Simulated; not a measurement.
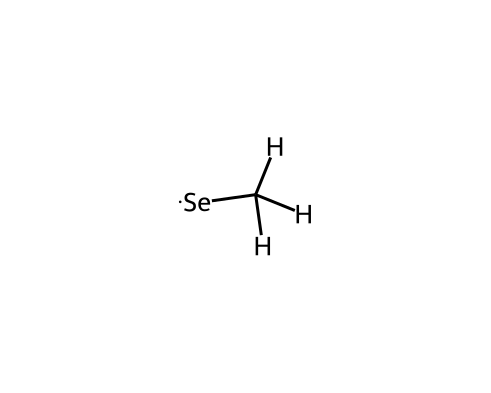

Simulated data, not a measurement (program: the program).

2D structure. The species is neutral and a spin doublet.

### Write the SMILES.

C[Se]

### Give the formula, hydrogens included.

CH3Se.

Cost: the PBE0-D4/def2-TZVP relaxation behind this (5 atoms in its input) needed 28 s of wall time on 2 threads of Intel Xeon 6975P-C. The host was shared, so the time is rough. The program was a development build.
